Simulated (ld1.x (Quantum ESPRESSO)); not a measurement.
# Pseudopotential generation for Ag: ultrasoft, PBEsol

Aim: build the potential from the settings below, then test how well it stands in for the atom: other configurations, scattering, ghost states and the plane-wave cutoff that it needs.

The numbers are computed with ld1.x (Quantum ESPRESSO) 7.5 (PBEsol, scalar-relativistic, spin-unpolarised reference atom).

### Step 1. Settings

The settings as typed:

- element: silver (Ag, Z = 47)
- type: ultrasoft
- frozen core: [Ar] 3d10
- valence charge: 19
- reference configuration: 4s2 4p6 4d8 5s0 5p0 (charge +3)
- partial waves: 4s (bound): rcut 1.35, rcutus 1.45 bohr; 5s (bound, empty): rcut 1.35, rcutus 1.45 bohr; 4p (bound): rcut 1.30, rcutus 1.70 bohr; 5p (bound, empty): rcut 1.30, rcutus 1.70 bohr; 4d (bound): rcut 0.90, rcutus 1.15 bohr; 4d channel at -2.1 Ry: rcut 0.90, rcutus 1.15 bohr
- local potential: all-electron potential smoothed inside 1.25 bohr (lloc = -1)
- core correction: not asked for
- augmentation charge: PSQ, inside the norm-conserving radii

An earlier all-electron run gives the scale for the radii.

All-electron outer shells of the reference configuration (PBEsol, scalar-relativistic, ld1.x):

```json
{"shell": "3d", "level (eV)": "-398.00", "outermost node (bohr)": "–", "outermost maximum (bohr)": "0.27"}
{"shell": "4s", "level (eV)": "-133.59", "outermost node (bohr)": "0.44", "outermost maximum (bohr)": "0.82"}
{"shell": "4p", "level (eV)": "-96.76", "outermost node (bohr)": "0.44", "outermost maximum (bohr)": "0.87"}
{"shell": "4d", "level (eV)": "-43.72", "outermost node (bohr)": "0.43", "outermost maximum (bohr)": "1.01"}
{"shell": "5s", "level (eV)": "-31.31", "outermost node (bohr)": "1.08", "outermost maximum (bohr)": "2.09"}
{"shell": "5p", "level (eV)": "-23.52", "outermost node (bohr)": "1.20", "outermost maximum (bohr)": "2.43"}
{"shell": "4f", "level (eV)": "-9.40", "outermost node (bohr)": "–", "outermost maximum (bohr)": "3.67"}
```

### Step 2. The generation run

File Ag.in:

```
 &input
   title='Ag', zed=47., rel=1, dft='PBESOL', iswitch=3,
   config='[Kr] 4d8 5s0 5p0',
   nld=3, rlderiv=1.85, eminld=-12.0, emaxld=5.0, deld=0.04
 /
 &inputp
   pseudotype=3, tm=.true., lloc=-1, rcloc=1.25,
   nlcc=.false.,
   which_augfun='PSQ', rmatch_augfun_nc=.true.,
   file_pseudopw='Ag.UPF', file_wfcaegen='ae.wfc', file_wfcncgen='nc.wfc', file_beta='beta', file_chi='chi', file_wfcusgen='us.wfc'
 /
6
4S  1  0   2.00   0.00  1.35  1.45  0.0
5S  2  0   0.00   0.00  1.35  1.45  0.0
4P  2  1   6.00   0.00  1.30  1.70  0.0
5P  3  1   0.00   0.00  1.30  1.70  0.0
4D  3  2   8.00   0.00  0.90  1.15  0.0
4D  3  2   0.00  -2.10  0.90  1.15  0.0
 &test
   configts(1)='4s2 4p6 4d8 5s0 5p0'
 /
```

The run is started by

```sh
$ ld1.x < Ag.in > Ag.out
```

Output in Ag.out (without the banner and most projector matrices):

```text
     Program LD1 v.7.5
     --------------------------- All-electron run ----------------------------

     Ag
     scalar relativistic calculation

     atomic number is 47.00
     dft =PBESOL   lsd =0 sic =0 latt =0  beta=0.20 tr2=1.0E-14
     Exchange-correlation= PBESOL
                           (   1   4  10   8   0   0   0)
     mesh =1237 r(mesh) =  99.46963 a.u. xmin = -7.00 dx = 0.01250
     1 Ry =  13.60569312 eV, c = 137.03599908

     n l     nl                  e(Ry)          e(Ha)          e(eV)
     1 0     1S 1( 2.00)     -1863.6175      -931.8088    -25355.8080
     2 0     2S 1( 2.00)      -276.8960      -138.4480     -3767.3619
     2 1     2P 1( 6.00)      -248.7119      -124.3560     -3383.8983
     3 0     3S 1( 2.00)       -53.1110       -26.5555      -722.6118
     3 1     3P 1( 6.00)       -43.8559       -21.9279      -596.6897
     4 0     4S 1( 2.00)        -9.8185        -4.9092      -133.5872
     4 1     4P 1( 6.00)        -7.1115        -3.5558       -96.7572
     3 2     3D 1(10.00)       -29.2523       -14.6262      -397.9984
     4 2     4D 1( 8.00)        -3.2137        -1.6068       -43.7244
     5 0     5S 1( 0.00)        -2.3015        -1.1508       -31.3141
     5 1     5P 1( 0.00)        -1.7288        -0.8644       -23.5220

     final scf error:  2.3E-15 reached in  26 iterations

     Etot =  -10622.156167 Ry,   -5311.078084 Ha, -144521.797113 eV

     Ekin =   11034.903363 Ry,    5517.451682 Ha,  150137.508802 eV
     Encl =  -25556.759207 Ry,  -12778.379604 Ha, -347717.422994 eV
     Eh   =    4190.280410 Ry,    2095.140205 Ha,   57011.669361 eV
     Exc  =    -290.580733 Ry,    -145.290367 Ha,   -3953.552284 eV

     normalization and overlap integrals

     s(1S/1S) =  1.000000  <r> =   0.0311  <r2> =    0.0013  r(max) =   0.0202
     s(2S/2S) =  1.000000  <r> =   0.1350  <r2> =    0.0215  r(max) =   0.1136
     s(2P/2P) =  1.000000  <r> =   0.1177  <r2> =    0.0169  r(max) =   0.0907
     s(3S/3S) =  1.000000  <r> =   0.3688  <r2> =    0.1556  r(max) =   0.3328
     s(3P/3P) =  1.000000  <r> =   0.3677  <r2> =    0.1571  r(max) =   0.3246
     s(4S/4S) =  1.000000  <r> =   0.9057  <r2> =    0.9285  r(max) =   0.8186
     s(4P/4P) =  1.000000  <r> =   0.9866  <r2> =    1.1126  r(max) =   0.8714
     s(3D/3D) =  1.000000  <r> =   0.3458  <r2> =    0.1425  r(max) =   0.2725
     s(4D/4D) =  1.000000  <r> =   1.2482  <r2> =    1.8405  r(max) =   1.0124
     s(5S/5S) =  1.000000  <r> =   2.3232  <r2> =    6.0476  r(max) =   2.0904
     s(5P/5P) =  1.000000  <r> =   2.7187  <r2> =    8.2961  r(max) =   2.4287

     ------------------------ End of All-electron run ------------------------

     --------------------- Generating US pseudopotential ---------------------

      Generating local potential from pseudized AE potential:
      Matching radius rcloc =   1.2500

      Local pseudo, rcloc= 1.252 Estimated cut-off energy=    15.24 Ry
      Wfc-us  4S rcutus= 1.455  Estimated cut-off energy=    26.05 Ry
      Wfc-us  5S rcutus= 1.455  Estimated cut-off energy=    52.81 Ry
      Wfc-us  4P rcutus= 1.690  Estimated cut-off energy=    30.39 Ry
      Wfc-us  5P rcutus= 1.690  Estimated cut-off energy=    57.23 Ry
      Wfc-us  4D rcutus= 1.162  Estimated cut-off energy=    83.64 Ry
      Wfc-us  4D rcutus= 1.162  Estimated cut-off energy=    86.27 Ry

     Q pseudized with Bessel functions
     Expected ecutrho=     478.5177 due to l1=  2   l2=  2

     ------------------- End of pseudopotential generation -------------------

     [... the all-electron block is printed once more ...]


     Computing logarithmic derivative in   1.85637
     Computing logarithmic derivative in   1.85637
     Computing the partial wave expansion
     R is outside the sphere for l=    0 j= 0.00
     R is outside the sphere for l=    0 j= 0.00
     R is outside the sphere for l=    1 j= 0.00
     R is outside the sphere for l=    1 j= 0.00
     R is outside the sphere for l=    2 j= 0.00
     R is outside the sphere for l=    2 j= 0.00

     ---------------------- Testing the pseudopotential ----------------------

     Ag
     scalar relativistic calculation

     atomic number is 47.00   valence charge is 19.00
     dft =PBESOL   lsd =0 sic =0 latt =0  beta=0.20 tr2=1.0E-14
     mesh =1237 r(mesh) =  99.46963 xmin = -7.00 dx = 0.01250

     n l     nl             e AE (Ry)        e PS (Ry)    De AE-PS (Ry)
     1 0     4S   1( 2.00)       -9.81848       -9.81847       -0.00001
     2 1     4P   1( 6.00)       -7.11152       -7.11152       -0.00000
     3 2     4D   1( 8.00)       -3.21369       -3.21370        0.00001
     2 0     5S   1( 0.00)       -2.30154       -2.30154       -0.00000
     3 1     5P   1( 0.00)       -1.72883       -1.72883       -0.00001

     eps = 6.9E-15  iter = 35

     Etot =  -10622.156167 Ry,   -5311.078084 Ha, -144521.797113 eV
     Etotps =  -288.909096 Ry,    -144.454548 Ha,   -3930.808498 eV

     Ekin =      99.789895 Ry,      49.894947 Ha,    1357.710686 eV
     Encl =    -595.002838 Ry,    -297.501419 Ha,   -8095.426022 eV
     Ehrt =     208.618386 Ry,     104.309193 Ha,    2838.397734 eV
     Ecxc =     -24.999843 Ry,     -12.499921 Ha,    -340.140190 eV
     Epseu=      22.685305 Ry,      11.342652 Ha,     308.649293 eV

     ---------------------- End of pseudopotential test ----------------------
```

It took 3.9 s on 1 thread of Neoverse-V1, shared host. (Generation and the later configuration tests together.)

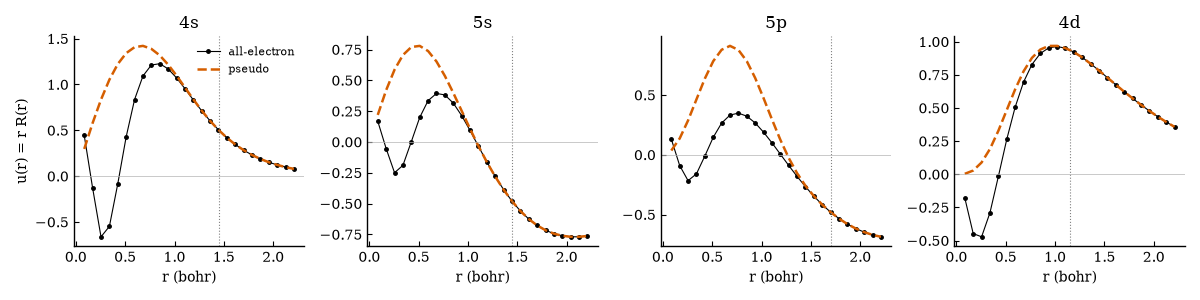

All-electron and pseudo partial waves (4s, 5s, 5p, 4d), with the matching radii dotted. The curves join 26 sampled radii, too few to resolve the innermost nodes.

[end of part 1 of 2]
